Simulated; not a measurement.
# Band gap in an electric field: 2H-WS₂ bilayer, 3R (AB)

Runs of 2H-WS₂ bilayer, 3R (AB), by PBE; each point is a run of its own. Spin–orbit coupling is left out.

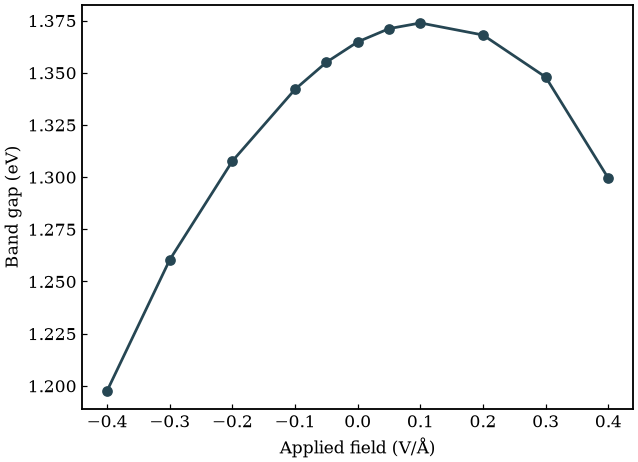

Without a field the gap is 1.36 eV; at -0.4 V/Å it is 1.20 eV.

| Applied field (V/Å) | Band gap (eV) |
| --- | --- |
| −0.4 | 1.20 |
| −0.3 | 1.26 |
| −0.2 | 1.31 |
| −0.1 | 1.34 |
| −0.05 | 1.36 |
| 0 | 1.36 |
| 0.05 | 1.37 |
| 0.1 | 1.37 |
| 0.2 | 1.37 |
| 0.3 | 1.35 |
| 0.4 | 1.30 |

Values given without a source come from calculations.

Measured cost of this study's runs, whether or not they are used above (PBE-D3(BJ), WS2, 6 atoms, k-mesh 18×18×1, cutoff 420 eV), all on 2 threads of Intel Xeon at 2.50GHz (Skylake/Cascade Lake), shared host:

| run | runs | wall time |
| --- | --- | --- |
| SCF, bands and DOS | 1 | 47 s |
| SCF and bands | 10 | 48 to 54 s each |
